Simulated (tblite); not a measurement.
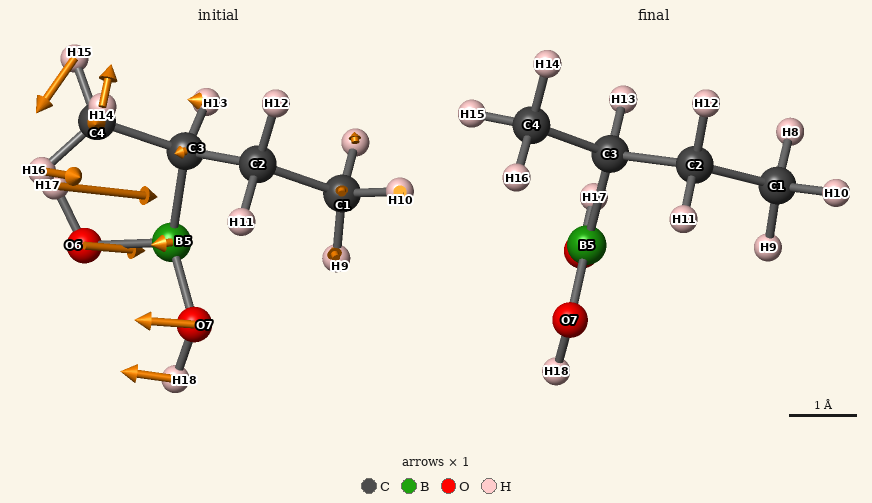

The structure of C4H11BO2 before (left) and after (right) a relaxation, at one scale. The orange arrows give the displacements, at their true length.

A ball-and-stick model, seen at a tilt.

These are results of GFN2-xTB geometry optimisation, gas phase in tblite 0.8.0, not measurements. 

Question: Describe what moved and what it gained.

Answer: The largest move after the best rigid fit is that of H17, 1.84 Å. By element the largest moves are H 1.84 Å, O 1.05 Å, C 0.37 Å, B 0.34 Å. Near-neighbour distances that change, for instance: B5–O6 1.485 → 1.364 Å, B5–O7 1.463 → 1.347 Å, C2–C3 1.473 → 1.536 Å, C2–H11 1.136 → 1.091 Å. Bond angles that change, for instance: C3–B5–O6 112.9° → 123.4°, B5–C3–H13 104.1° → 110.2°, B5–O6–H17 110.5° → 116.4°. Among other motions, groups turn about C3–C4 by about 55°. The energy falls by 34.0 kcal/mol in 184 geometry steps. Cost: 1 s on 1 thread of Arm Neoverse V1, with other jobs on the host.
